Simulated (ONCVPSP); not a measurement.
## Sn: pseudopotential generation

- system: tin (Sn, Z = 50), core [Kr] 4d10, reference valence 5s2 5p1.5 (an ion of charge +0.5), valence charge 4.
- method: ONCV potential, LDA (Perdew-Wang 92), scalar-relativistic, made with ONCVPSP 4.0.1

## Input
```
# ATOM AND REFERENCE CONFIGURATION
# atsym  z   nc   nv     iexc    psfile
  Sn 50.00    9    2  -001012      upf
#
#   n    l    f
    1    0    2.00
    2    0    2.00
    2    1    6.00
    3    0    2.00
    3    1    6.00
    3    2   10.00
    4    0    2.00
    4    1    6.00
    4    2   10.00
    5    0    2.00
    5    1    1.50
#
# PSEUDOPOTENTIAL AND OPTIMIZATION
# lmax
    1
#
#   l,   rc,      ep,       ncon, nbas, qcut
    0    1.50    0.00    4    8    5.10
    1    2.20    0.00    3    6    3.90
#
# LOCAL POTENTIAL
# lloc, lpopt,  rc(5),   dvloc0
    4    5    1.35    2.00
#
# VANDERBILT-KLEINMAN-BYLANDER PROJECTORs
# l, nproj, debl
    0    3    3.30
    1    1    2.50
#
# MODEL CORE CHARGE
# icmod, fcfact, rcfact
    0    0.00    0.00
#
# LOG DERIVATIVE ANALYSIS
# epsh1, epsh2, depsh
   -2.00    5.00    0.02
#
# OUTPUT GRID
# rlmax, drl
    6.00    0.01
#
# TEST CONFIGURATIONS
# ncnf
    4
# nvcnf
#   n    l    f
    2
    5    0    2.00
    5    1    2.00
#
    2
    5    0    2.00
    5    1    1.00
#
    2
    5    0    2.00
    5    1    0.00
#
    2
    5    0    1.00
    5    1    0.00
#
```

Launched with:
```bash
oncvpsp.x < Sn.dat > Sn.out
```

## Output (extracts)
```
ONCVPSP  (Optimized Norm-Conservinng Vanderbilt PSeudopotential)
scalar-relativistic version 4.0.1

#   n    l    f        energy (Ha)
    1    0    2.00    -1.0651418E+03
    2    0    2.00    -1.6095076E+02
    2    1    6.00    -1.4458833E+02
    3    0    2.00    -3.1152705E+01
    3    1    6.00    -2.5805309E+01
    3    2   10.00    -1.7548008E+01
    4    0    2.00    -5.0519682E+00
    4    1    6.00    -3.4315154E+00
    4    2   10.00    -1.0917080E+00
    5    0    2.00    -5.2642478E-01
    5    1    1.50    -2.5886993E-01

Reference configufation results
  iterations    24
  all-electron total energy (Ha)   -6.17176725D+03

Begin loop to  construct optimized pseudo wave functions
and semi-local pseudopoentials for all angular momenta

   Wellstate for l =  0  n =  7
     eigenvalue =   2.7736
     asymptotic potential =   3.2736
     half-point radius =  3.2921

   Wellstate for l =  0  n =  8
     eigenvalue =   6.0736
     asymptotic potential =   6.5736
     half-point radius =  3.0715

Calculating optimized projector #   1

 for l=   0

    Fraction of norm inside rc  0.125116
    Optimizing pswf for qcut=   5.09 a_B^-1,  ecut=  12.96 Ha

optimize: ERROR ps0norm > uunorm, code will stop
```

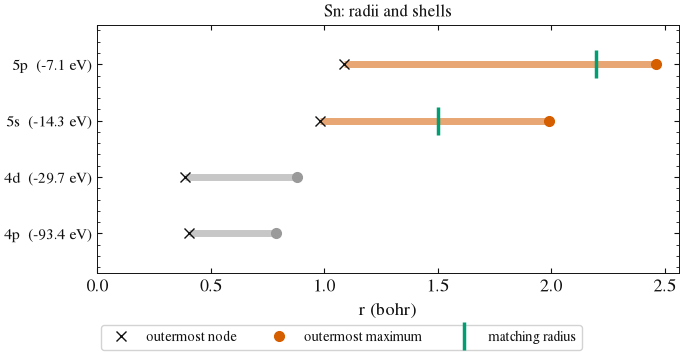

*Outer shells of the all-electron reference atom: each bar runs from the outermost node (or the nucleus) to the outermost maximum of u(r); the tick is the radius chosen for the pseudo-wave. Shells without a tick have no pseudo-wave of their own. Levels, nodes and maxima are from ld1.x, scalar-relativistic.*

- Radii against the shells: 5s: 1.50 bohr, between node and maximum; 5p: 2.20 bohr, between node and maximum.

## What the run reported

```tsv
quantity	value
outcome	ended with an error
hardware	1 CPU thread, shared host
```

## Diagnosis

The generator stopped with the message “optimize: ERROR ps0norm > uunorm, code will stop”. In words: the continuity conditions at rc already need more norm inside rc than the all-electron wave has, so norm conservation cannot be met. It was at work on the s channel when it stopped.

Time and hardware: the ONCVPSP run behind this lasted 0.27 s of wall time on one thread (processor not recorded).
